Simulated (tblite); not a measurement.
## GeNH5: energy and gradient calculation

System: GeNH5, multiplicity 3, SMILES [NH2][GeH3].
Method: IPEA1-xTB, U-SCC (tblite 0.8.0).

The geometry is that of the parent species in another charge or spin state. The geometry comes from this level: PBE0-D4/def2-TZVP.

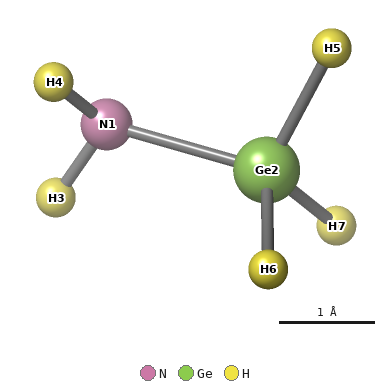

**Figure 1.** The structure (ball-and-stick view, seen at a tilt; atoms are numbered from 1 in the order of the input). Sticks mark near contacts. Bond lengths as drawn: Ge–H 1.54 to 1.55 Å, Ge–N 1.84 Å and H–N 1.01 Å.

## The input (run.py)
```python
import json
import numpy as np
from ase import Atom, Atoms
from tblite.ase import TBLite
from ase.units import Debye

mol = Atoms([
    Atom("N", (-0.107500, -1.162200, -0.097000)),
    Atom("Ge", (0.157800, 0.661500, -0.112100)),
    Atom("H", (0.362800, -1.634300, 0.663400)),
    Atom("H", (-1.082500, -1.429000, -0.075400)),
    Atom("H", (-0.576500, 1.207700, -1.345800)),
    Atom("H", (-0.365100, 1.397200, 1.145200)),
    Atom("H", (1.672400, 0.891400, -0.224200)),
])
start = mol.get_positions()

mol.calc = TBLite(method="IPEA1-xTB", multiplicity=3, spin_polarization=1.0)
print(f"Energy: {mol.get_potential_energy():.6f} eV")
print(f"Dipole: {np.linalg.norm(mol.get_dipole_moment()) / Debye:.4f} D")
print("Charges:", np.round(mol.get_charges(), 4))
print("Forces (eV/angstrom):")
for a, F in zip(mol, mol.get_forces()):
    print(f"{a.symbol:<2} {F[0]:11.6f} {F[1]:11.6f} {F[2]:11.6f}")
json.dump(dict(energy=mol.get_potential_energy(), forces=mol.get_forces().tolist(), dipole=mol.get_dipole_moment().tolist(), charges=mol.get_charges().tolist(),
               symbols=mol.get_chemical_symbols(), start=start.tolist(), final=mol.positions.tolist()), open("results.json", "w"))
```

Launched with:
```bash
python run.py
```

## Log
```
------------------------------------------------------------
  cycle        total energy    energy error   density error
------------------------------------------------------------
      1     -8.359173623762  -8.4522246E+00   3.2456947E-01
      2     -7.949732454974   4.0944117E-01   4.0028928E-01
      3     -8.569176832130  -6.1944438E-01   1.6258238E-01
      4     -8.622307669399  -5.3130837E-02   9.7535425E-02
      5     -8.637519150210  -1.5211481E-02   4.1950341E-02
      6     -8.638686403643  -1.1672534E-03   2.3005270E-02
      7     -8.639757991034  -1.0715874E-03   6.0840119E-03
      8     -8.639746444057   1.1546977E-05   3.9195741E-03
      9     -8.639792415510  -4.5971453E-05   1.9643787E-03
     10     -8.639792767668  -3.5215781E-07   1.9315285E-03
     11     -8.639802752103  -9.9844345E-06   2.0446682E-04
     12     -8.639802789484  -3.7380911E-08   9.8185738E-05
     13     -8.639802806187  -1.6702920E-08   1.6447554E-05
------------------------------------------------------------

 total:                                   0.007 sec
Energy: -235.101009 eV
Dipole: 1.1380 D
Charges: [-0.1715 -0.2321  0.1025  0.1027  0.0552  0.0877  0.0555]
Forces (eV/angstrom):
N    -0.360269    1.047818    1.003837
Ge    0.621277    1.633361   -0.779076
H     0.597463   -0.895326    0.191303
H    -0.687266   -0.714593   -0.462781
H     0.728372   -0.241471    1.116381
H     0.451528   -0.881574   -1.151521
H    -1.351105    0.051786    0.081859
```

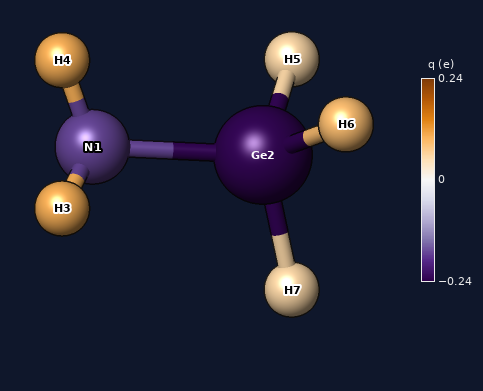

**Figure 2.** Mulliken charges, as the colour of each atom (ball-and-stick view, seen at a tilt; atoms are numbered from 1 in the order of the input). By element: N −0.17, Ge −0.23 and H +0.06 to +0.10 e.

## Key numbers

```json
{"quantity": "outcome", "value": "converged"}
{"quantity": "total energy", "value": "−8.639803 hartree"}
{"quantity": "largest force", "value": "1.913 eV/Å"}
{"quantity": "dipole moment", "value": "1.14 D"}
{"quantity": "hardware", "value": "1 thread of Intel Xeon @ 2.50GHz (Skylake/Cascade Lake), 64 GiB of memory available, shared host"}
{"quantity": "peak memory", "value": "0.11 GiB"}
```

The tblite run behind this (7 atoms in its input) took 0.24 s of wall time on one thread of Intel Xeon Platinum 8259CL (Skylake/Cascade Lake). The machine was shared with other jobs.
